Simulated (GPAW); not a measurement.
# Run report: SiH$_{3}$OF, geometry relaxation (part 1 of 5)

SiH$_{3}$OF, SMILES O[SiH2]F, computed with HCTH407/plane waves, RKS, scalar-relativistic datasets (GPAW 26.7.0).

The atoms were displaced at random from an optimised geometry.

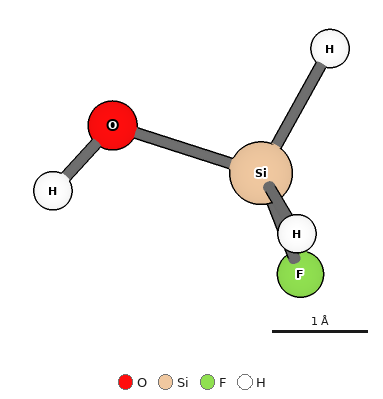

Figure 1. The starting structure (ball-and-stick view, seen at a tilt).

## Key numbers

```json
{"quantity": "outcome", "value": "converged"}
{"quantity": "energy relative to the program's reference atoms", "value": "−21.3642 eV"}
{"quantity": "largest force", "value": "0.009 eV/Å"}
{"quantity": "HOMO", "value": "−8.14 eV"}
{"quantity": "LUMO", "value": "−1.28 eV"}
{"quantity": "dipole moment", "value": "1.55 D"}
{"quantity": "hardware", "value": "1 thread of AMD EPYC (Zen 3), 189 GiB of memory available, shared host"}
{"quantity": "wall time", "value": "11 min"}
{"quantity": "peak memory", "value": "0.46 GiB"}
```

## Notes

Further notes kept with the run: datasets made with stock radii, not tested.

## Input file (run.py)
```python
from ase import Atoms
from ase.io import write
from ase.optimize import LBFGS
from gpaw import GPAW, PW, setup_paths
from gpaw.atom.configurations import parameters
from gpaw.atom.generator import Generator

# Structure
molecule = Atoms(['O', 'Si', 'F', 'H', 'H', 'H'],
    positions=[[ -0.824999,  -0.222251,  -1.022978],
               [  0.332618,   0.034551,   0.122782],
               [  0.123166,  -0.955045,   1.419934],
               [ -1.681187,   0.133683,  -0.757240],
               [  1.556549,  -0.551102,  -0.620625],
               [  0.459458,   1.398846,   0.664911]])
molecule.set_cell([13.0, 13.0, 13.0])
molecule.center()

# Generate the setups first
for symbol in ['F', 'H', 'O', 'Si']:
    Generator(symbol, xcname='HCTH407', scalarrel=True, nofiles=True, txt=None).run(**parameters[symbol])
setup_paths.insert(0, '.')

# Ground state
gpaw_calc = GPAW(mode=PW(340), maxiter=100, xc='HCTH407', symmetry='off', txt='-')
molecule.calc = gpaw_calc

opt = LBFGS(molecule, trajectory='fh3osi.traj', maxstep=0.3)
converged = opt.run(fmax=0.01, steps=60)
print('Converged:', converged)
print(f'Final energy = {molecule.get_potential_energy():.5f} eV')
print(f'r(H3-O0) = {molecule.get_distance(3, 0):.4f} Ang')
print(f'r(H5-Si1) = {molecule.get_distance(5, 1):.4f} Ang')
write('relaxed.xyz', molecule)
```

Command:
```bash
OMP_NUM_THREADS=1 python run.py
```

## What the program printed
```
__  _  _
 | _ |_)|_||  |
 |__||  | ||/\| - 26.7.0

units:  Angstrom and eV
cores:  1
OpenMP: False

Versions:
  Python: 3.12.14
  ASE:    3.29.0
  Numpy:  2.5.5
  Scipy:  1.18.1
  Libxc:  7.0.0

Input parameters:
  mode=PW(ecut=340.0),
  maxiter=100,
  symmetry=Symmetry(point_group=False, time_reversal=False),
  xc=XC(name='HCTH407')

Diagonalizing LCAO Hamiltonian
Converting LCAO to pw mode
         .-------------------------------.
        /|                               |
       / |                               |
      /  |                               |
     /   |                               |
    /    |                               |
   /     |                               |
  /      |                               |
 *       |                               |
 |       |                               |
 |       |                               |
 |       |           F H                 |
 |       |            Si                 |
 |       |       H       H               |
 |       |         O                     |
 |       |                               |
 |       .-------------------------------.
 |      /                               /
 |     /                               /
 |    /                               /
 |   /                               /
 |  /                               /
 | /                               /
 |/                               /
 *-------------------------------*

Atoms  # Å, Bohr magnetons
|   | symbol |        x |        y |        z |    initial magnetic moments |
|---|--------|----------|----------|----------|-----------------------------|
| 0 |      O | 5.737320 | 6.055848 | 5.278544 | ( 0.0000,  0.0000,  0.0000) |
| 1 |     Si | 6.894937 | 6.312651 | 6.424304 | ( 0.0000,  0.0000,  0.0000) |
| 2 |      F | 6.685485 | 5.323054 | 7.721456 | ( 0.0000,  0.0000,  0.0000) |
| 3 |      H | 4.881132 | 6.411782 | 5.544282 | ( 0.0000,  0.0000,  0.0000) |
| 4 |      H | 8.118868 | 5.726997 | 5.680897 | ( 0.0000,  0.0000,  0.0000) |
| 5 |      H | 7.021777 | 7.676945 | 6.966433 | ( 0.0000,  0.0000,  0.0000) |

Unit cell  # Å
| periodic |         x |         y |         z |   lengths |    angles |
|----------|-----------|-----------|-----------|-----------|-----------|
|       no | 13.000000 |  0.000000 |  0.000000 | 13.000000 | 90.000000 |
|       no |  0.000000 | 13.000000 |  0.000000 | 13.000000 | 90.000000 |
|       no |  0.000000 |  0.000000 | 13.000000 | 13.000000 | 90.000000 |

Number of symmetries: 1
Symmetry operations  # r_c * U_cc + t_c -> r_c
|   | kind |            matrix            |
|---|------|------------------------------|
| 0 |  E   |  1, 0, 0,  0, 1, 0,  0, 0, 1 |

BZ-sampling:
  Number of BZ points: 1
  Number of IBZ points: 1

  Monkhorst-Pack size: [1, 1, 1]
  Monkhorst-Pack shift: [0, 0, 0]

K-points  # in reciprocal-cell coordinates
|   |                                coordinates |     weight |
|---|--------------------------------------------|------------|
| 0 | (  0.00000000,   0.00000000,   0.00000000) | 1.00000000 |

Plane wave coefficients: 15720
Cutoff: 340.0 eV

Spin-components: 1 (collinear spins)
Bands:           15
Projectors:      24
Spin-degeneracy: 2
Datatype:        float64

  Storage: CPU
  Wave functions: 3_772_800 bytes (3_772_800 per core)
  Projectors: 8_300_160 bytes (8_300_160 per core)

Parallelization:
  kpt:    1
  domain: 1
  band:   1

Density:
  Valence electrons: 20.0
  Components: 1
  Grid points: [56 56 56]
  Charge: 0.0  # |e|

Potential:
  Grid points: [56 56 56]

species:
  O:
    name:    Oxygen
    Z:       8.0
    valence: 6
    core:    2
    charge:  0.0  # [|e|]
    file:    O.HCTH407
    compensation charges:
      type: gauss
      rc: 0.21  # [Å]
      lmax: 2
    cutoffs:
      filter: 1.17  # [Å]
      core: 0.83  # [Å]
    projectors
    | kind |    occ | energy [eV] | rcut [Å] |
    |------|--------|-------------|----------|
    |   2s |  2.000 |     -24.402 |    0.688 |
    |   2p |  4.000 |      -9.296 |    0.598 |
    |    s |        |       2.810 |    0.688 |
    |    p |        |      17.916 |    0.598 |
    |    d |        |       0.000 |    0.619 |

    Using partial waves for O as LCAO basis

  Si:
    name:    Silicon
    Z:       14.0
    valence: 4
    core:    10
    charge:  0.0  # [|e|]
    file:    Si.HCTH407
    compensation charges:
      type: gauss
      rc: 0.33  # [Å]
      lmax: 2
    cutoffs:
      filter: 1.86  # [Å]
      core: 2.06  # [Å]
    projectors
    | kind |    occ | energy [eV] | rcut [Å] |
    |------|--------|-------------|----------|
    |   3s |  2.000 |     -10.944 |    1.058 |
    |   3p |  2.000 |      -4.222 |    1.058 |
    |    s |        |      16.267 |    1.058 |
    |    p |        |      22.989 |    1.058 |
    |    d |        |       0.000 |    1.058 |

    Using partial waves for Si as LCAO basis

  F:
    name:    Fluorine
    Z:       9.0
    valence: 7
    core:    2
    charge:  0.0  # [|e|]
    file:    F.HCTH407
    compensation charges:
      type: gauss
      rc: 0.20  # [Å]
      lmax: 2
    cutoffs:
      filter: 1.14  # [Å]
      core: 0.74  # [Å]
    projectors
    | kind |    occ | energy [eV] | rcut [Å] |
    |------|--------|-------------|----------|
    |   2s |  2.000 |     -30.382 |    0.635 |
    |   2p |  5.000 |     -11.438 |    0.635 |
    |    s |        |      -3.171 |    0.635 |
    |    p |        |      15.773 |    0.635 |
    |    d |        |       0.000 |    0.635 |

    Using partial waves for F as LCAO basis

  H:
    name:    Hydrogen
    Z:       1.0
    valence: 1
    core:    0
    charge:  0.0  # [|e|]
    file:    H.HCTH407
    compensation charges:
      type: gauss
      rc: 0.15  # [Å]
      lmax: 2
    cutoffs:
      filter: 0.85  # [Å]
      core: 0.53  # [Å]
    projectors
    | kind |    occ | energy [eV] | rcut [Å] |
    |------|--------|-------------|----------|
    |   1s |  1.000 |      -6.756 |    0.476 |
    |    s |        |      20.455 |    0.476 |
    |    p |        |       0.000 |    0.476 |

    Using partial waves for H as LCAO basis

Reference energy: -12687.365568  # eV

eigensolver:
  PPCG
  Converge bands: occupied
  niter=2

density mixing:
  MSR1-Mixer
  Pratt-step length: 0.05
  Maximum mixing coefficient: 0.75
  Old densities: 10
  SVD Regularization: 0.005
  Good broyden scale: 1.0
  Trust region scale: 1.0
  Backstep threshold: 4.0
  History deletion threshold: 6.0
  Fourier metric: weight=20.0, sigma=0.015

occupation numbers:
  # Zero width

poisson solver:
  ecut: 2720.0  # eV

xc functional:
  name: HCTH407 with 2 nearest neighbor stencil

Initialization done in: 6.363 s

convergence criteria:
- Maximum [total energy] change in last 3 cyles: 0.0005 eV / valence electron
- Maximum integral of absolute [dens]ity change: 0.0001 electrons / valence electron
- Maximum integral of absolute [eigenst]ate change: 4e-08 eV^2 / valence electron
maximum number of iterations: 100

SCF iterations
|iter     |     time |      energy | eigst |  dens |
|---------|----------|-------------|-------|-------|
|iter:   1| 00:00:07 |  -22.691280 | +0.13 |       |
|iter:   2| 00:00:11 |  -22.398024 | -1.69 | -0.74 |
|iter:   3| 00:00:14 |  -21.193067 | -1.04 | -0.78 |
|iter:   4| 00:00:17 |  -21.229701 | -2.05 | -1.39 |
|iter:   5| 00:00:22 |  -21.233848 | -2.76 | -1.89 |
|iter:   6| 00:00:25 |  -21.236577c| -3.77 | -2.23 |
|iter:   7| 00:00:29 |  -21.237357c| -4.49 | -2.64 |
|iter:   8| 00:00:33 |  -21.237421c| -5.31 | -3.24 |
|iter:   9| 00:00:37 |  -21.237426c| -6.48 | -3.88 |
|iter:  10| 00:00:40 |  -21.237427c| -7.52c| -4.39c|

Converged in 10 steps
SCF loop duration: 33.393 s (3.339 s/step)
Energy contributions relative to reference atoms: (reference = -12687.365568)

Energy contributions:
  Kinetic:          -9.037159
  Coulomb:          12.479733
  Zero:              0.007457
  External:          0.000000
  Xc:              -24.687458
  Entropy:           0.000000
  Spinorbit:         0.000000
  ----------------------------
  Free energy:     -21.237427
  Extrapolated:    -21.237427

dipole moment: (-0.185243, 0.368366, -0.049491)  # |e|*Ang

Fermi level: -4.611
Eigenvalues  # (at kpt = [0.000, 0.000, 0.000])
| band index |      eig [eV] | occ [0-2] |
|------------|---------------|-----------|
|          0 |       -30.083 |     2.000 |
|        ... |               |           |
|          2 |       -14.319 |     2.000 |
|          3 |       -12.479 |     2.000 |
|          4 |       -10.881 |     2.000 |
|          5 |       -10.499 |     2.000 |
|          6 |       -10.035 |     2.000 |
|          7 |        -9.118 |     2.000 |
|          8 |        -8.411 |     2.000 |
|          9 |        -8.038 |     2.000 |
|         10 |        -1.184 |     0.000 |
|         11 |        -0.489 |     0.000 |
|         12 |        -0.111 |     0.000 |
|         13 |         0.264 |     0.000 |
|         14 |         0.619 |     0.000 |

Gap: 6.854 eV
Transition (v -> c):
  (s=0, k=0, n=9, [0.00, 0.00, 0.00]) -> (s=0, k=0, n=10, [0.00, 0.00, 0.00])
No difference between direct/indirect transitions
vacuum-level: 0.188  # V

Forces  # eV/Ang
|        x |        y |        z |
|----------|----------|----------|
|  0.12159 |  0.06246 | -0.02070 |  # O    0
|  1.51035 | -1.71010 | -0.17191 |  # Si   1
|  0.10549 |  0.59940 | -0.42379 |  # F    2
| -0.85202 |  0.22555 | -0.00328 |  # H    3
| -0.54603 |  0.63744 |  0.56689 |  # H    4
| -0.11034 |  0.26574 |  0.01331 |  # H    5

Force computation time: 2.088  # s
       Step     Time          Energy          fmax
LBFGS:    0 00:00:42      -21.237427        2.288051
         .-------------------------------.
        /|                               |
       / |                               |
      /  |                               |
     /   |                               |
    /    |                               |
   /     |                               |
  /      |                               |
 *       |                               |
 |       |                               |
 |       |                               |
 |       |           F H                 |
 |       |            Si                 |
 |       |       H      H                |
 |       |         O                     |
 |       |                               |
 |       .-------------------------------.
 |      /                               /
 |     /                               /
 |    /                               /
 |   /                               /
 |  /                               /
 | /                               /
 |/                               /
 *-------------------------------*

Atoms  # Å, Bohr magnetons
|   | symbol |        x |        y |        z |    initial magnetic moments |
|---|--------|----------|----------|----------|-----------------------------|
| 0 |      O | 5.739057 | 6.056741 | 5.278248 | ( 0.0000,  0.0000,  0.0000) |
| 1 |     Si | 6.916513 | 6.288220 | 6.421848 | ( 0.0000,  0.0000,  0.0000) |
| 2 |      F | 6.686992 | 5.331617 | 7.715402 | ( 0.0000,  0.0000,  0.0000) |
| 3 |      H | 4.868960 | 6.415005 | 5.544235 | ( 0.0000,  0.0000,  0.0000) |
| 4 |      H | 8.111068 | 5.736104 | 5.688995 | ( 0.0000,  0.0000,  0.0000) |
| 5 |      H | 7.020201 | 7.680742 | 6.966623 | ( 0.0000,  0.0000,  0.0000) |

Unit cell  # Å
| periodic |         x |         y |         z |   lengths |    angles |
|----------|-----------|-----------|-----------|-----------|-----------|
|       no | 13.000000 |  0.000000 |  0.000000 | 13.000000 | 90.000000 |
|       no |  0.000000 | 13.000000 |  0.000000 | 13.000000 | 90.000000 |
|       no |  0.000000 |  0.000000 | 13.000000 | 13.000000 | 90.000000 |

Initialization done in: 2.684 s

convergence criteria:
- Maximum [total energy] change in last 3 cyles: 0.0005 eV / valence electron
- Maximum integral of absolute [dens]ity change: 0.0001 electrons / valence electron
- Maximum integral of absolute [eigenst]ate change: 4e-08 eV^2 / valence electron
maximum number of iterations: 100

SCF iterations
|iter     |     time |      energy | eigst |  dens |
|---------|----------|-------------|-------|-------|
|iter:   1| 00:00:46 |  -21.330272 | -2.22 |       |
|iter:   2| 00:00:50 |  -21.327064 | -4.03 | -2.05 |
|iter:   3| 00:00:55 |  -21.314327 | -3.19 | -2.09 |
|iter:   4| 00:00:59 |  -21.312675 | -3.80 | -2.41 |
|iter:   5| 00:01:02 |  -21.312619c| -4.76 | -2.73 |
|iter:   6| 00:01:05 |  -21.312628c| -5.88 | -3.02 |
|iter:   7| 00:01:09 |  -21.312628c| -7.23 | -3.95 |
|iter:   8| 00:01:13 |  -21.312628c| -8.20c| -4.46c|

Converged in 8 steps
SCF loop duration: 28.653 s (3.582 s/step)
Energy contributions relative to reference atoms: (reference = -12687.365568)

Energy contributions:
  Kinetic:          -8.879402
  Coulomb:          12.293061
  Zero:              0.003773
  External:          0.000000
  Xc:              -24.730060
  Entropy:           0.000000
  Spinorbit:         0.000000
  ----------------------------
  Free energy:     -21.312628
  Extrapolated:    -21.312628

dipole moment: (-0.154230, 0.323251, -0.042500)  # |e|*Ang

Fermi level: -4.579
Eigenvalues  # (at kpt = [0.000, 0.000, 0.000])
| band index |      eig [eV] | occ [0-2] |
|------------|---------------|-----------|
|          0 |       -30.267 |     2.000 |
|        ... |               |           |
|          2 |       -14.273 |     2.000 |
|          3 |       -12.467 |     2.000 |
|          4 |       -10.878 |     2.000 |
|          5 |       -10.628 |     2.000 |
|          6 |       -10.103 |     2.000 |
|          7 |        -9.090 |     2.000 |
|          8 |        -8.386 |     2.000 |
|          9 |        -8.014 |     2.000 |
|         10 |        -1.144 |     0.000 |
|         11 |        -0.449 |     0.000 |
|         12 |        -0.095 |     0.000 |
|         13 |         0.281 |     0.000 |
|         14 |         0.560 |     0.000 |

Gap: 6.870 eV
Transition (v -> c):
  (s=0, k=0, n=9, [0.00, 0.00, 0.00]) -> (s=0, k=0, n=10, [0.00, 0.00, 0.00])
No difference between direct/indirect transitions
vacuum-level: 0.187  # V

Forces  # eV/Ang
|        x |        y |        z |
|----------|----------|----------|
| -0.17746 |  0.17932 |  0.18646 |  # O    0
|  0.68288 | -0.56562 | -0.22852 |  # Si   1
|  0.11549 |  0.17482 | -0.07764 |  # F    2
| -0.22316 |  0.02378 | -0.08836 |  # H    3
| -0.11591 |  0.35672 |  0.30775 |  # H    4
| -0.05204 | -0.13553 | -0.14337 |  # H    5

Force computation time: 1.916  # s
LBFGS:    1 00:01:15      -21.312628        0.915680
         .-------------------------------.
        /|                               |
       / |                               |
      /  |                               |
     /   |                               |
    /    |                               |
   /     |                               |
  /      |                               |
 *       |                               |
 |       |                               |
 |       |                               |
 |       |           F H                 |
 |       |            Si                 |
 |       |       H      H                |
 |       |         O                     |
 |       |                               |
 |       .-------------------------------.
 |      /                               /
 |     /                               /
 |    /                               /
 |   /                               /
 |  /                               /
 | /                               /
 |/                               /
 *-------------------------------*
```
